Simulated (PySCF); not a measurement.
# C5H5BS: electronic excitations at several levels of theory, part 2 of 2

PySCF 2.14.0. Atoms count from 0.

### Step 9. Excited states and response: CAM-B3LYP/def2-SVPD

The job: settings as JSON, then the geometry in Å.

```
{"job": {"kind": "uv", "xc": "CAM-B3LYP", "basis": "def2-SVPD", "ip": true}, "charge": 0, "multiplicity": 1}
C     -0.647663     1.969007     1.181763
C     -0.615482     0.908596     0.582466
B     -0.544721    -0.412337    -0.170521
C     -1.789980    -1.228171    -0.490892
C     -2.788429    -1.876160    -0.748407
S      1.017966    -1.081142    -0.719692
C      2.248058     0.133123    -0.172868
H     -0.691192     2.903610     1.711770
H     -3.667005    -2.452111    -0.978721
H      2.129902     0.351087     0.896157
H      3.236913    -0.307921    -0.353474
H      2.151675     1.064083    -0.746822
```

Level: TDDFT CAM-B3LYP/def2-SVPD, vertical, gas phase, core orbitals frozen in the response.

The program printed:

```text
coarse grid: 11240 points
cycle   1  E = -615.9696004380  dE =  8.098e-01  |g| = 3.604e-01  |ddm| = 1.370e+01
cycle   2  E = -615.9866127755  dE = -1.701e-02  |g| = 3.109e-01  |ddm| = 1.887e+00
cycle   3  E = -616.0078639851  dE = -2.125e-02  |g| = 1.287e-01  |ddm| = 8.349e-01
cycle   4  E = -616.0116677864  dE = -3.804e-03  |g| = 3.901e-02  |ddm| = 2.366e-01
cycle   5  E = -616.0120855197  dE = -4.177e-04  |g| = 5.164e-03  |ddm| = 1.442e-01
cycle   6  E = -616.0120941580  dE = -8.638e-06  |g| = 1.218e-03  |ddm| = 2.364e-02
final grid: 105856 points
cycle   7  E = -616.0965427701  dE = -2.562e-05  |g| = 2.158e-03  |ddm| = 2.043e-01
cycle   8  E = -616.0965430894  dE = -3.193e-07  |g| = 1.966e-03  |ddm| = 2.086e-02
cycle   9  E = -616.0965440895  dE = -1.000e-06  |g| = 4.818e-04  |ddm| = 3.784e-03
cycle  10  E = -616.0965441373  dE = -4.780e-08  |g| = 2.514e-04  |ddm| = 9.039e-04
cycle  11  E = -616.0965441534  dE = -1.609e-08  |g| = 4.713e-05  |ddm| = 4.434e-04
cycle  12  E = -616.0965441541  dE = -7.442e-10  |g| = 1.211e-05  |ddm| = 1.276e-04
converged SCF energy = -616.0965441541

Static polarisability (au): isotropic 95.375, principal 60.152 102.423 123.551

Singlet excitations
state   eV       nm        f      main configurations
  1   4.5436    272.9   0.00023   H-1->L 0.90
  2   4.6489    266.7   0.00268   H-2->L 0.87
  3   4.7877    259.0   0.19346   H->L 0.91
  4   5.3427    232.1   0.11084   H-3->L 0.81
  5   6.0693    204.3   0.00181   H-4->L 0.84
  6   6.3490    195.3   0.00211   H->L+2 0.48, H-3->L+2 0.09
  7   6.3679    194.7   0.01884   H-5->L 0.62
  8   6.4635    191.8   0.00227   H->L+1 0.26, H-3->L+2 0.20, H->L+3 0.16
  9   6.7274    184.3   0.00064   H-3->L+2 0.26, H->L+1 0.26, H->L+3 0.14
 10   7.1258    174.0   0.00499   H->L+1 0.37, H->L+3 0.30, H->L+6 0.08

Triplet excitations (Tamm-Dancoff, eV): 3.5553 4.1119 4.2669 4.3605
Vertical ionisation energy (delta-SCF) = 9.3649 eV
Vertical electron affinity (delta-SCF) = 0.5175 eV
```

It took 3.2 min on 1 thread of Arm Neoverse V2, shared host; peak memory 0.98 GiB.

This run: HOMO -8.67 eV, LUMO -1.12 eV; lowest singlet 4.54 eV.

### Step 10. TDDFT and polarisability: wB97X-D/def2-SVPD

Same as in step 9 but for these lines:

```diff
@@ -1,2 +1,2 @@
-{"job": {"kind": "uv", "xc": "CAM-B3LYP", "basis": "def2-SVPD", "ip": true}, "charge": 0, "multiplicity": 1}
+{"job": {"kind": "uv", "xc": "wB97X-D", "basis": "def2-SVPD", "ip": true}, "charge": 0, "multiplicity": 1}
 C     -0.647663     1.969007     1.181763
```

Level: TDDFT wB97X-D/def2-SVPD, vertical, gas phase, core orbitals frozen in the response.

The program printed:

```text
coarse grid: 11240 points
cycle   1  E = -616.0161239423  dE =  8.399e-01  |g| = 3.598e-01  |ddm| = 1.106e+01
cycle   2  E = -616.0427834514  dE = -2.666e-02  |g| = 2.635e-01  |ddm| = 1.604e+00
cycle   3  E = -616.0581661868  dE = -1.538e-02  |g| = 9.846e-02  |ddm| = 7.147e-01
cycle   4  E = -616.0602864151  dE = -2.120e-03  |g| = 4.049e-02  |ddm| = 2.264e-01
cycle   5  E = -616.0607442952  dE = -4.579e-04  |g| = 5.636e-03  |ddm| = 1.496e-01
cycle   6  E = -616.0607552359  dE = -1.094e-05  |g| = 1.592e-03  |ddm| = 2.562e-02
cycle   7  E = -616.0607563874  dE = -1.151e-06  |g| = 6.542e-04  |ddm| = 7.224e-03
final grid: 105856 points
cycle   8  E = -616.1354811879  dE = -1.016e-04  |g| = 4.224e-03  |ddm| = 2.754e-01
cycle   9  E = -616.1354838295  dE = -2.642e-06  |g| = 2.801e-03  |ddm| = 2.587e-02
cycle  10  E = -616.1354857472  dE = -1.918e-06  |g| = 5.893e-04  |ddm| = 5.929e-03
cycle  11  E = -616.1354858365  dE = -8.932e-08  |g| = 3.054e-04  |ddm| = 2.615e-03
cycle  12  E = -616.1354858599  dE = -2.333e-08  |g| = 9.180e-05  |ddm| = 8.352e-04
cycle  13  E = -616.1354858625  dE = -2.649e-09  |g| = 2.173e-05  |ddm| = 3.270e-04
cycle  14  E = -616.1354858628  dE = -2.499e-10  |g| = 1.132e-05  |ddm| = 9.205e-05
converged SCF energy = -616.1354858628

Static polarisability (au): isotropic 95.668, principal 60.704 102.624 123.674

Singlet excitations
state   eV       nm        f      main configurations
  1   4.5751    271.0   0.00027   H-1->L 0.90
  2   4.6795    265.0   0.00329   H-2->L 0.87
  3   4.8059    258.0   0.19235   H->L 0.91
  4   5.3684    231.0   0.11396   H-3->L 0.81
  5   6.1015    203.2   0.00175   H-4->L 0.86
  6   6.3623    194.9   0.01666   H-5->L 0.68
  7   6.4044    193.6   0.00052   H->L+1 0.36, H->L+2 0.21
  8   6.5363    189.7   0.00172   H-3->L+1 0.28, H->L+1 0.21, H->L+3 0.18
  9   6.8563    180.8   0.00054   H->L+3 0.27, H->L+2 0.20, H-3->L+1 0.15
 10   7.2826    170.2   0.00599   H->L+1 0.24, H->L+2 0.23, H->L+3 0.19

Triplet excitations (Tamm-Dancoff, eV): 3.6175 4.1855 4.3365 4.4298
Vertical ionisation energy (delta-SCF) = 9.3781 eV
Vertical electron affinity (delta-SCF) = 0.4804 eV
```

It took 2.9 min on 1 thread of Arm Neoverse V2, shared host; peak memory 0.91 GiB.

In short: HOMO -9.21 eV, LUMO -0.47 eV; lowest singlet 4.58 eV.

### Step 11. TDDFT and polarisability: LC-wPBE/def2-SVPD

Same as in step 10 but for these lines:

```diff
@@ -1,2 +1,2 @@
-{"job": {"kind": "uv", "xc": "wB97X-D", "basis": "def2-SVPD", "ip": true}, "charge": 0, "multiplicity": 1}
+{"job": {"kind": "uv", "xc": "LC-wPBE", "basis": "def2-SVPD", "ip": true}, "charge": 0, "multiplicity": 1}
 C     -0.647663     1.969007     1.181763
```

Method: TDDFT LC-wPBE/def2-SVPD, vertical, gas phase, core orbitals frozen in the response.

The program printed:

```text
coarse grid: 11240 points
cycle   1  E = -615.7860269692  dE =  9.328e-01  |g| = 3.696e-01  |ddm| = 1.152e+01
cycle   2  E = -615.8238295395  dE = -3.780e-02  |g| = 2.274e-01  |ddm| = 1.622e+00
cycle   3  E = -615.8350615881  dE = -1.123e-02  |g| = 8.752e-02  |ddm| = 8.465e-01
cycle   4  E = -615.8367432706  dE = -1.682e-03  |g| = 4.298e-02  |ddm| = 3.616e-01
cycle   5  E = -615.8372461627  dE = -5.029e-04  |g| = 5.648e-03  |ddm| = 1.471e-01
cycle   6  E = -615.8372593056  dE = -1.314e-05  |g| = 1.880e-03  |ddm| = 3.321e-02
cycle   7  E = -615.8372610066  dE = -1.701e-06  |g| = 7.515e-04  |ddm| = 7.722e-03
final grid: 105856 points
cycle   8  E = -615.9259947827  dE = -2.508e-05  |g| = 4.350e-03  |ddm| = 1.252e-01
cycle   9  E = -615.9259973964  dE = -2.614e-06  |g| = 3.231e-03  |ddm| = 2.201e-02
cycle  10  E = -615.9260000219  dE = -2.625e-06  |g| = 4.140e-04  |ddm| = 6.122e-03
cycle  11  E = -615.9260000658  dE = -4.389e-08  |g| = 2.682e-04  |ddm| = 1.767e-03
cycle  12  E = -615.9260000909  dE = -2.508e-08  |g| = 7.450e-05  |ddm| = 1.115e-03
cycle  13  E = -615.9260001013  dE = -1.042e-08  |g| = 3.602e-05  |ddm| = 2.727e-04
cycle  14  E = -615.9260001020  dE = -6.878e-10  |g| = 1.363e-05  |ddm| = 1.164e-04
converged SCF energy = -615.9260001020

Static polarisability (au): isotropic 91.956, principal 58.615 98.591 118.663

Singlet excitations
state   eV       nm        f      main configurations
  1   4.7740    259.7   0.00012   H-1->L 0.76, H-2->L 0.11
  2   4.8313    256.6   0.00110   H-2->L 0.74, H-1->L 0.11
  3   5.0701    244.5   0.20233   H->L 0.89
  4   5.6011    221.4   0.10153   H-3->L 0.75
  5   6.3865    194.1   0.00185   H-4->L 0.68
  6   6.5764    188.5   0.03115   H-5->L 0.56
  7   6.5987    187.9   0.00076   H-3->L+2 0.27, H->L+9 0.10, H-3->L+4 0.10
  8   6.7077    184.8   0.00075   H->L+2 0.21, H-3->L+9 0.13, H-5->L+2 0.10
  9   7.0627    175.5   0.00084   H->L+3 0.31, H->L+12 0.13, H-3->L+2 0.10
 10   7.6713    161.6   0.01238   H->L+1 0.58

Triplet excitations (Tamm-Dancoff, eV): 3.7194 4.1449 4.4012 4.4526
Vertical ionisation energy (delta-SCF) = 9.5261 eV
Vertical electron affinity (delta-SCF) = 0.6288 eV
```

Run time: 3.4 min. Hardware: 1 thread of Arm Neoverse V2, shared host; peak memory 0.93 GiB.

This run: HOMO -10.03 eV, LUMO -0.12 eV; lowest singlet 4.77 eV.

### Step 12. TDDFT and polarisability: PBE0/6-31G*

Same as in step 11 but for these lines:

```diff
@@ -1,2 +1,2 @@
-{"job": {"kind": "uv", "xc": "LC-wPBE", "basis": "def2-SVPD", "ip": true}, "charge": 0, "multiplicity": 1}
+{"job": {"kind": "uv", "xc": "PBE0", "basis": "6-31G*"}, "charge": 0, "multiplicity": 1}
 C     -0.647663     1.969007     1.181763
```

Level: TDDFT PBE0/6-31G*, vertical, gas phase, core orbitals frozen in the response.

The program printed:

```text
coarse grid: 11240 points
cycle   1  E = -616.0683908749  dE =  7.698e-01  |g| = 4.178e-01  |ddm| = 3.775e+00
cycle   2  E = -616.0524100659  dE =  1.598e-02  |g| = 4.865e-01  |ddm| = 9.731e-01
cycle   3  E = -616.1031106472  dE = -5.070e-02  |g| = 2.463e-01  |ddm| = 6.169e-01
cycle   4  E = -616.1187511239  dE = -1.564e-02  |g| = 2.687e-02  |ddm| = 2.180e-01
cycle   5  E = -616.1189318727  dE = -1.807e-04  |g| = 1.065e-02  |ddm| = 4.401e-02
cycle   6  E = -616.1189673071  dE = -3.543e-05  |g| = 2.958e-03  |ddm| = 1.706e-02
cycle   7  E = -616.1189692205  dE = -1.913e-06  |g| = 1.271e-03  |ddm| = 3.402e-03
final grid: 105856 points
cycle   8  E = -616.0517946315  dE = -1.629e-05  |g| = 8.178e-03  |ddm| = 2.718e-02
cycle   9  E = -616.0517787394  dE =  1.589e-05  |g| = 1.099e-02  |ddm| = 2.150e-02
cycle  10  E = -616.0518141832  dE = -3.544e-05  |g| = 1.850e-03  |ddm| = 1.325e-02
cycle  11  E = -616.0518150573  dE = -8.740e-07  |g| = 4.035e-04  |ddm| = 1.702e-03
cycle  12  E = -616.0518151019  dE = -4.466e-08  |g| = 8.857e-05  |ddm| = 5.655e-04
cycle  13  E = -616.0518151036  dE = -1.645e-09  |g| = 5.389e-05  |ddm| = 1.287e-04
cycle  14  E = -616.0518151042  dE = -6.123e-10  |g| = 2.295e-05  |ddm| = 6.126e-05
converged SCF energy = -616.0518151042

Static polarisability (au): isotropic 79.079, principal 37.857 87.871 111.509

Singlet excitations
state   eV       nm        f      main configurations
  1   4.3078    287.8   0.00006   H-1->L 0.97
  2   4.4561    278.2   0.00127   H-2->L 0.95
  3   4.6885    264.4   0.19124   H->L 0.94
  4   5.1673    239.9   0.12120   H-3->L 0.87
  5   5.8651    211.4   0.00182   H-5->L 0.68, H-4->L 0.28
  6   6.2172    199.4   0.01091   H-4->L 0.60, H-5->L 0.25
  7   6.3428    195.5   0.00009   H->L+1 0.83
  8   6.5751    188.6   0.00029   H-3->L+1 0.47, H->L+2 0.39
  9   6.8832    180.1   0.00021   H->L+2 0.53, H-3->L+1 0.35
 10   7.2969    169.9   0.14508   H-1->L+1 0.50, H->L+3 0.36

Triplet excitations (Tamm-Dancoff, eV): 3.4073 3.8828 4.0200 4.1518
```

Wall time 12 s (1 thread of Arm Neoverse V2, shared host); peak memory 0.6 GiB.

This run: HOMO -7.21 eV, LUMO -1.87 eV; lowest singlet 4.31 eV.

### Step 13. Comparing the runs: electronic excitations

Excitations and ground-state properties, with basis size and wall time:

```
                run  lowest singlet (eV)  brightest (eV)      f  gap (eV)  α (Å³)  μ (D)  functions     time
       HF/def2-SVPD                 4.65            5.43  0.136     11.17   13.43   1.72        187     40 s
      LDA/def2-SVPD                 3.90            4.14  0.159      3.30   15.09   1.63        187  1.7 min
      PBE/def2-SVPD                 3.93            4.18  0.161      3.38   14.95   1.58        187  2.4 min
    B3LYP/def2-SVPD                 4.26            4.49  0.176      4.87   14.52   1.56        187    3 min
     PBE0/def2-SVPD                 4.35            4.58  0.184      5.25   14.35   1.60        187    3 min
BHandHLYP/def2-SVPD                 4.58            4.91  0.191      7.17   13.95   1.60        187    3 min
CAM-B3LYP/def2-SVPD                 4.54            4.79  0.193      7.55   14.13   1.59        187  3.2 min
  wB97X-D/def2-SVPD                 4.58            4.81  0.192      8.74   14.18   1.63        187  2.9 min
  LC-wPBE/def2-SVPD                 4.77            5.07  0.202      9.91   13.63   1.63        187  3.4 min
        PBE0/6-31G*                 4.31            4.69  0.191      5.34   11.72   1.66        112     12 s
```

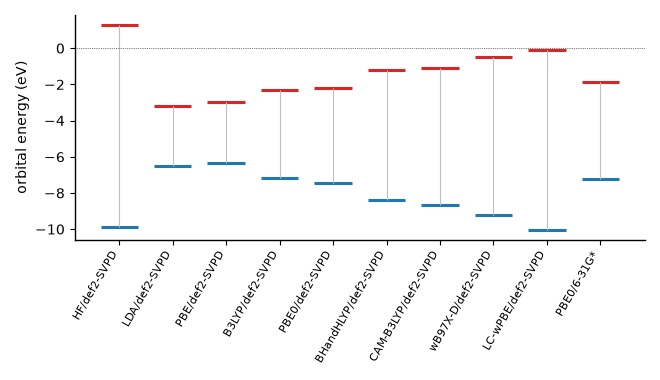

HOMO (blue) and LUMO (red) run by run.

### Step 14. Results

This closing draws on all 2 parts.

| quantity | value |
| --- | --- |
| point group | C1 |
| rotational constants (main isotopes) | 2.64, 1.75, 1.06 GHz |
| lowest singlet (HF/def2-SVPD) | 4.65 eV (267 nm), f = 0.000 |
| brightest single state of those computed | state 3, 5.43 eV, f = 0.136 |
| lowest triplet | 3.82 eV |
| range of the lowest singlet | 3.90 to 4.77 eV |

**Reading.** Single values in the summary come from the first sound run of each kind (HF/def2-SVPD), which need not be the best level. The start of the PBE0/def2-SVP relaxation was shaken at random by about 0.01 Å, so part of the energy gained, and of the first lengths quoted, undoes that. The optimisation took 6 steps and gained 0.199 eV; among the close pairs (by a distance rule), B2–C3 changed most, from 1.460 to 1.523 Å. The first singlet state (HOMO−1→LUMO 0.67, HOMO−3→LUMO+10 0.12) lies at 4.65 eV and is dark; of the 10 states computed, the strongest absorption comes from state 3 at 5.43 eV. The lowest triplet lies 0.83 eV below the lowest singlet (triplets in Tamm-Dancoff, singlets in full TDDFT). The lowest singlet runs from 3.90 eV (LDA/def2-SVPD) to 4.77 eV (LC-wPBE/def2-SVPD), while the orbital gap spans 3.30 to 11.17 eV. The lowest state need not be the same one in every run.
